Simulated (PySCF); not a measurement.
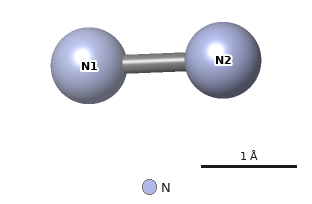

This is the input geometry for a relaxation of N2. A ball-and-stick model, seen at a tilt.

The start comes from MMFF94s.

Level of theory: PySCF, PBE0-D3(BJ)/def2-SVP geometry optimisation, gas phase.

```xyz
2

N     0.7300    0.0000    0.0000
N    -0.7300    0.0000    0.0000
```

### What does the optimiser find from here?

The energy falls by 483.6 kJ/mol in 6 geometry steps. Largest force component: 18 eV/Å at the start, 0.0027 eV/Å at the end. The largest moves after the best rigid fit, 0.18 Å, are those of N1 and N2. Among the contacts that change: N1–N2 1.460 → 1.098 Å. The run took about 1.9 core-seconds on a shared host.

Final geometry:

```xyz
2

N     0.5489    0.0000    0.0000
N    -0.5489    0.0000    0.0000
```

After the run, drawn alike:

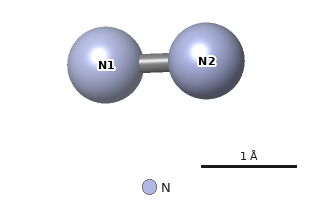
